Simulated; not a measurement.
# Run report: Ti$_{2}$O$_{3}$, single-point calculation

- system: Ti$_{2}$O$_{3}$ (R-3c, 10 atoms in the cell)
- method: DFT r2SCAN, scalar-relativistic, plane waves, PAW, no spin polarisation

The structure was built on a prototype by a generator; it need not be a known phase. Figures and captions count atoms from 1; the log counts them from 0 in places.

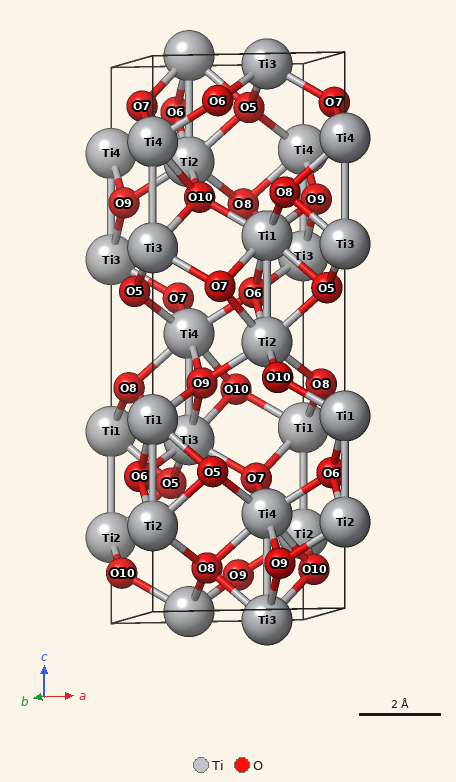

*The input geometry (ball-and-stick view of the cell 3 times as large as that of the calculation, set on its symmetry axes, seen at an oblique angle; atoms are numbered from 1 in the order of the input).*

Near neighbours in the crystal (not all of them lie inside the picture): Ti has 6 O at 2.00 to 2.05 Å and 1 Ti at 2.65 Å; O has 4 Ti at 2.00 to 2.05 Å.

Results in brief

- outcome: converged
- space group (tolerance 0.01 Å): R-3c (167)
- electrons treated: 84
- free energy: −13445.0579 eV
- Fermi energy: 14.015 eV
- gap on the k-point mesh: none (metallic)
- pressure: 3.51 GPa
- largest force (length of the vector): 0.114 eV/Å
- hardware: 2 threads of AMD EPYC (Zen 5), 128 GiB of memory available, shared host
- wall time: 14 s (CPU time 26 s)
- peak memory: 0.94 GiB

Input
```yaml
crystal:
  lattice:
    - [2.5197171651, 1.4547593852, 4.625438282]
    - [-2.5197171651, 1.4547593852, 4.625438282]
    - [0.0, -2.9095187655, 4.6254382836]
  atoms:
    - { symbol: Ti, position: [0.345428746, 0.345428746, 0.345428746] }
    - { symbol: Ti, position: [0.154571254, 0.154571254, 0.154571254] }
    - { symbol: Ti, position: [0.654571254, 0.654571254, 0.654571254] }
    - { symbol: Ti, position: [0.845428746, 0.845428746, 0.845428746] }
    - { symbol: O, position: [0.5618057175, 0.9381942825, 0.25] }
    - { symbol: O, position: [0.25, 0.5618057175, 0.9381942825] }
    - { symbol: O, position: [0.9381942825, 0.25, 0.5618057175] }
    - { symbol: O, position: [0.4381942825, 0.0618057175, 0.75] }
    - { symbol: O, position: [0.75, 0.4381942825, 0.0618057175] }
    - { symbol: O, position: [0.0618057175, 0.75, 0.4381942825] }
basis:
  ecutwfc: 500
kpoints:
  mp_grid: { grid: [9, 9, 9] }
  band_path:
    path:
      - [0.0, 0.0, 0.0]
      - [0.5, 0.5, 0.5]
      - [0.7673878138, 0.2326121862, 0.5]
      - [0.5, -0.2326121862, 0.2326121862]
      - [0.5, 0.0, 0.0]
      - [0.3663060931, -0.3663060931, 0.0]
      - [0.6336939069, 0.0, 0.3663060931]
      - [0.5, 0.0, 0.5]
      - [0.44444444, 0.44444444, 0.44444444]
    npoints: 1
hamiltonian:
  xc: r2scan
scf:
  occupations: { method: gaussian, width: 0.1 }
  n_extra_bands: 8
output:
  forces: true
  stress: true
  eigenvalues: true
```

Command:
```bash
dft run input.yaml --threads 2 --pin off --max-ram 5120MiB --backend cpu --events-out ev --progress --plain --runs-dir out
```

What the program printed
```
scf.n_extra_bands = 8 over 42 filled bands (N_el = 84.0): the run solves 50 bands
Engine: dft, x86_64-unknown-linux-gnu
Pseudopotentials: kind: paw
Pseudopotential: Ti, paw, valence charge 12, recommended cutoff 500 eV (meta_gga), Ti.paw
Pseudopotential: O, paw, valence charge 6, recommended cutoff 500 eV (meta_gga), O.paw
Functional definition: r2SCAN
  parameter k0 = 0.174
  parameter k1 = 0.065
  parameter a1 = 4.9479
  exchange = r2scan_x(k0 = k0, k1 = k1, a1 = a1)
  correlation = r2scan_c
Crystal: 10 atoms, lattice volume = 101.730 Å³
Basis set: ecut = 500 eV, 2561 PW (Γ), exchange–correlation on 160×160×160 points (64 copies of the dense FFT grid, shifted against one another)
Bands: 50, of which v1, the nominal top of the filled ones, is band 42 counted from 1 (41 counted from 0)
Symmetry: 12 space group operations
Space group: R-3c (ITA 167), of the structure as read, at distance tolerance 4.7e-5 Å
k-points: 85 of 729
Non-local potential: Ti, projectors of the file, l = 0: 3, l = 1: 2, l = 2: 3, l = 3: 1
Non-local potential: O, projectors of the file, l = 0: 2, l = 1: 2, l = 2: 1
PAW form: soft (Blöchl's): semilocal exchange-correlation on the pseudo side does not see the compensation charge
PAW frozen core: Ti, regenerated for the run's functional (the file was generated under x = pbe(κ = 0.804, μ = 0.2195149727645171), c = pbe(β = 0.06672455060314922))
PAW frozen core: O, regenerated for the run's functional (the file was generated under x = pbe(κ = 0.804, μ = 0.2195149727645171), c = pbe(β = 0.06672455060314922))
PAW one-centre angular grid: Ti, 590 points (default); XC on 160 Gauss nodes
PAW one-centre angular grid: O, 302 points (default); XC on 160 Gauss nodes
Initial density: superposition of atomic densities (neutral atoms: chi_scale 0, normalization atom), corrected by the library's trained network
Initial wavefunctions: pseudopotential atomic-orbital guess
Functional: x = r2scan, c = r2scan; τ floored in thin density (d = 2e-4 eV/Å³)
SCF iter   1: F=—  HF=-13444.828293 eV  |F-HF|=—  |Δ(HF+E_count)|=         —  Δρ=2.19e-2  dr2=4.97e-1  dr2_τ=5.72e-1  ethr=1.77e-3  ⟨swp⟩=4.3  Hψ=15385  notcnv=0
preconditioner: auto → LDOS  [metal: Δε(μ)=0.008 eV  Ē_g=10.878 eV  σ=0.100 eV  W_gap=0.05  n_scr=26 (ndim 8)  ℏωp=26.5 eV  f_vac=0.020  D(μ)=3.66/eV (n_scr^D=26)  β→1.0]
SCF iter   2: F=—  HF=-13445.104011 eV  |F-HF|=—  |Δ(HF+E_count)|=   2.76e-1  Δρ=1.67e-2  dr2=2.09e-1  dr2_τ=4.31e-2  ethr=5.92e-4  ⟨swp⟩=3.0  Hψ=9456  notcnv=0  defer=131
SCF iter   3: F=—  HF=-13445.060469 eV  |F-HF|=—  |Δ(HF+E_count)|=   4.35e-2  Δρ=3.85e-3  dr2=1.37e-2  dr2_τ=1.21e-3  ethr=2.49e-4  ⟨swp⟩=2.2  Hψ=6999  notcnv=0  defer=131
SCF iter   4: F=—  HF=-13445.057929 eV  |F-HF|=—  |Δ(HF+E_count)|=   2.54e-3  Δρ=6.59e-4  dr2=3.15e-4  dr2_τ=4.80e-5  ethr=1.64e-5  ⟨swp⟩=2.0  Hψ=6739  notcnv=0  defer=129
SCF iter   5: F=—  HF=-13445.057905 eV  |F-HF|=—  |Δ(HF+E_count)|=   2.41e-5  Δρ=1.37e-4  dr2=1.31e-5  dr2_τ=1.19e-6  ethr=3.75e-7  ⟨swp⟩=2.0  Hψ=7402  notcnv=0  defer=129
SCF iter   6: F=—  HF=-13445.057901 eV  |F-HF|=—  |Δ(HF+E_count)|=   3.49e-6  Δρ=2.78e-5  dr2=5.29e-7  dr2_τ=4.36e-8  ethr=1.56e-8  ⟨swp⟩=2.9  Hψ=8010  notcnv=0  defer=129
SCF iter   7: F=—  HF=-13445.057901 eV  |F-HF|=—  |Δ(HF+E_count)|=   2.74e-8  Δρ=1.17e-5  dr2=1.50e-7  dr2_τ=9.12e-9  ethr=1.19e-10  ⟨swp⟩=12.0  Hψ=18494  notcnv=0
SCF iter   8: F=-13445.057901 eV  HF=-13445.057901 eV  |F-HF|=9.46e-11  |Δ(HF+E_count)|=   2.49e-8  Δρ=1.97e-6  dr2=2.36e-9  dr2_τ=1.26e-10  ethr=1.19e-10  ⟨swp⟩=4.0  Hψ=13791  notcnv=0
SCF 1 converged in 8 iterations: F = -13445.057901 eV  dr2 = 2.36e-9
  greatest PAW one-centre occupation: 1.002 electrons in one spin orbital (limit 2), on the Ti atom at site 3 (counted from 0), in its partial waves of l = 1
NSCF: frozen V_eff on 9 k-points
SCF converged after 8 iterations
Free energy (F): -13445.057901 eV
Harris-Foulkes:  -13445.057901 eV  (|F-HF|=9.46e-11)
Internal energy: -13445.040409 eV  (E = F + TS)
E sigma→0 (E₀):  -13445.049155 eV
Entropy (-TS):   -0.017492 eV (-1.749 meV/atom)
Fermi energy:    14.015151 eV
--- Per-component energies (eV) ---
  E_band       = -680.559518
  E_kinetic    = 2163.444340
  E_local      = -5135.305701  (includes V_loc(G=0)·N_el)
  E_nonlocal   = 307.696101
  E_hartree    = 2010.221148
  E_xc         = -819.854965
  E_vxc        = -1175.412471  (∫ρ·V_xc dr)
  E_paw        = -5185.354090  (= ΣΔE_a)
  E_vpaw       = -938.398846  (= ΣTr[D̂ρ^β])
  E_aug_tail   = 0.006620  (compensation charges beyond the density's cutoff)
  E_vtau       = 76.967327  (kinetic-family band-sum trace: ∫τ·v_τ [+ j·A + Jᵃ·Aᵃ] dr)
  E_ewald      = -6784.688387
  E_core_change = -1.205474  (= ΣΔE_core)
  E_smearing   = -0.017492  (= −TS)
  E_closure    = -0.000000  (closes the sum)
  Σ components = -13445.057901   (vs F -13445.057901, Δ=0.00e0)
--- Forces (eV/Å), atoms counted from 1 ---
  atom   1  Ti    -0.00000000    -0.00000000    -0.11022117
  atom   2  Ti    -0.00000000     0.00000000     0.11022117
  atom   3  Ti     0.00000000     0.00000000     0.11022117
  atom   4  Ti     0.00000000    -0.00000000    -0.11022117
  atom   5  O      0.11428318     0.00000000     0.00000000
  atom   6  O     -0.05714159     0.09897213    -0.00000000
  atom   7  O     -0.05714159    -0.09897213     0.00000000
  atom   8  O     -0.11428318     0.00000000     0.00000000
  atom   9  O      0.05714159    -0.09897213     0.00000000
  atom  10  O      0.05714159     0.09897213    -0.00000000
  max |Σ_I F_I| component: 2.08e-17 eV/Å
--- Stress (GPa, compression-positive) ---
        4.455275       0.000000      -0.000000
        0.000000       4.455275      -0.000000
        0.000000      -0.000000       1.633364
  P = ⅓ Tr σ = 3.5146 GPa (35.146 kbar)
--- Band table (eV; the first three rows and the last of 85) ---
  k-point 0: bands = ["-46.9255", "-46.8509", "-46.8451", "-46.7879", "-22.4246", "-22.4246", "-22.3922", "-22.2878", "-22.2878", "-22.1616", "-22.0787", "-22.0787", "-22.0485", "-22.0485", "-21.7505", "-21.7184", "-8.7306", "-7.6204", "-7.6204", "-7.1302", "-7.1302", "-7.0507", "5.0570", "5.7440", "5.7440", "6.2175", "6.2175", "6.2945", "6.8056", "6.8056", "7.0543", "7.0543", "7.3654", "7.6518", "8.5023", "8.7269", "8.7269", "9.4083", "9.4083", "9.4313", "13.0574", "13.9348", "13.9348", "14.4671", "14.5163", "14.5163", "14.5388", "14.5388", "15.3613", "15.3613"]
  k-point 1: bands = ["-46.9231", "-46.8537", "-46.8428", "-46.7898", "-22.4322", "-22.4226", "-22.3744", "-22.2974", "-22.2805", "-22.1677", "-22.0753", "-22.0734", "-22.0633", "-22.0451", "-21.7516", "-21.7202", "-8.6736", "-7.6148", "-7.6109", "-7.1656", "-7.1504", "-7.0749", "5.1192", "5.7599", "5.8034", "6.0679", "6.1841", "6.3479", "6.8193", "6.9164", "6.9731", "7.0149", "7.4229", "7.8514", "8.3927", "8.7070", "8.7580", "9.2080", "9.3484", "9.3787", "13.0879", "13.8239", "13.9874", "14.4521", "14.5498", "14.5643", "14.6073", "14.6153", "15.3168", "15.3398"]
  k-point 2: bands = ["-46.9163", "-46.8602", "-46.8379", "-46.7951", "-22.4313", "-22.4176", "-22.3442", "-22.3202", "-22.2623", "-22.1843", "-22.1034", "-22.0701", "-22.0582", "-22.0371", "-21.7536", "-21.7258", "-8.5112", "-7.5977", "-7.5823", "-7.2615", "-7.2064", "-7.1511", "5.2755", "5.8114", "5.9403", "5.9515", "6.0782", "6.3824", "6.8371", "6.8988", "6.9099", "7.2708", "7.4449", "8.1340", "8.1575", "8.7240", "8.7420", "8.7578", "9.1624", "9.2693", "13.1536", "13.6136", "14.1112", "14.4067", "14.6187", "14.6278", "14.7953", "14.8352", "15.2177", "15.3059"]
  k-point 84: bands = ["-46.8959", "-46.8926", "-46.8118", "-46.8093", "-22.4106", "-22.4039", "-22.3423", "-22.3263", "-22.2476", "-22.2341", "-22.0652", "-22.0607", "-22.0360", "-22.0284", "-21.7817", "-21.7779", "-7.9652", "-7.8744", "-7.4731", "-7.4268", "-7.3291", "-7.3009", "5.8711", "5.8826", "6.1158", "6.2023", "6.3893", "6.5895", "6.5909", "6.7649", "6.8317", "6.9430", "7.2529", "7.4276", "8.4662", "8.5434", "8.6628", "8.7086", "8.7752", "8.9018", "14.1585", "14.2723", "14.4258", "14.4381", "14.5927", "14.6499", "14.8860", "14.9705", "14.9720", "15.0037"]
```

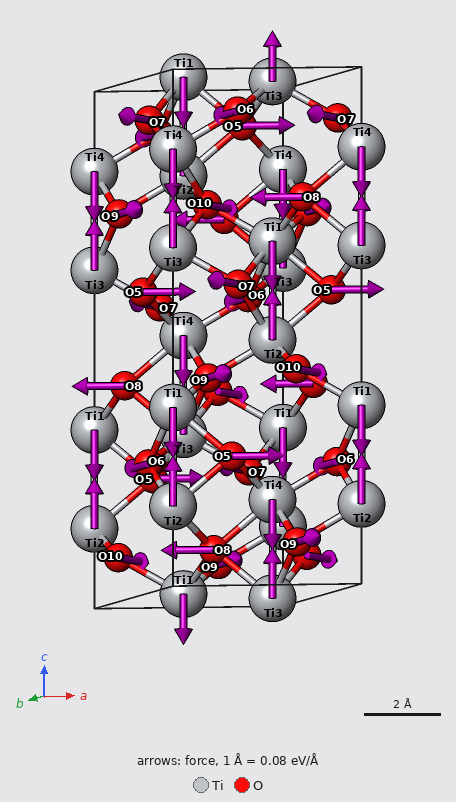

*Forces on the atoms as pink arrows (ball-and-stick view of the cell 3 times as large as that of the calculation, set on its symmetry axes, seen at an oblique angle; atoms are numbered from 1 in the order of the input).*

The largest act on all 6 O atoms (0.11 eV/Å); all 4 Ti atoms (0.11 eV/Å). The geometry is not a stationary point of this energy.

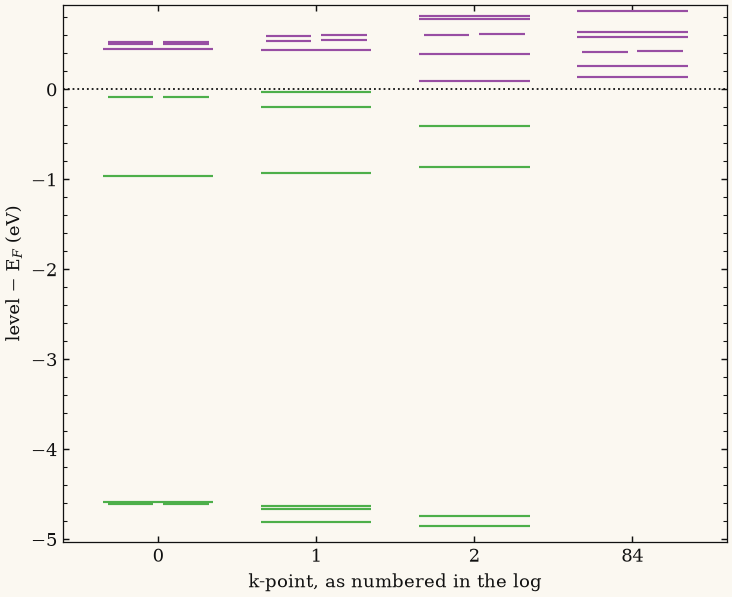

*Kohn–Sham levels near the Fermi level (dotted) at the few k-points that the log prints; levels within 0.02 eV of each other stand side by side.*

The system is metallic on the full mesh.
